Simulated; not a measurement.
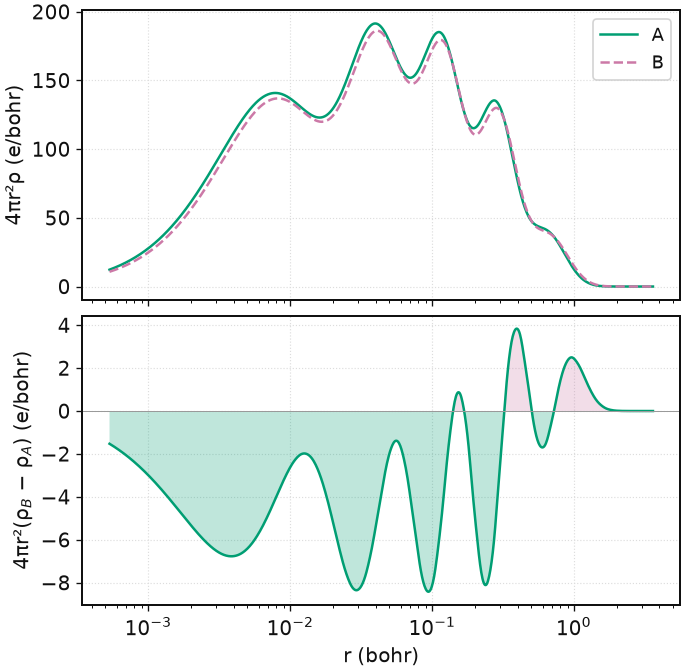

Two nuclei with the same 78 electrons, [Xe] 4f14 5d10, were computed: Cm¹⁸⁺; Pu¹⁶⁺. Level of theory: scalar-relativistic Kohn-Sham, LB94 model potential, spin-unpolarised, spherical densities, finite nucleus. Computed with the in-house radial solver.

The plot shows both radial densities and the radial density of run B less that of run A; on the logarithmic r axis, areas aren't charges.

Q: Assign A and B and describe the change of the density.

Answer: A is Cm¹⁸⁺; B is Pu¹⁶⁺. B holds 1.7 electrons more than A where the difference is positive (most at r = 0.40 bohr) and 1.7 electrons fewer where it is negative (most at r = 0.095 bohr), with no net change. The larger nuclear charge draws every shell in.

Run times: of two timed runs behind this, the shorter took 6.6 s of wall time and the longer 6.8 s, on one thread (processor not recorded).
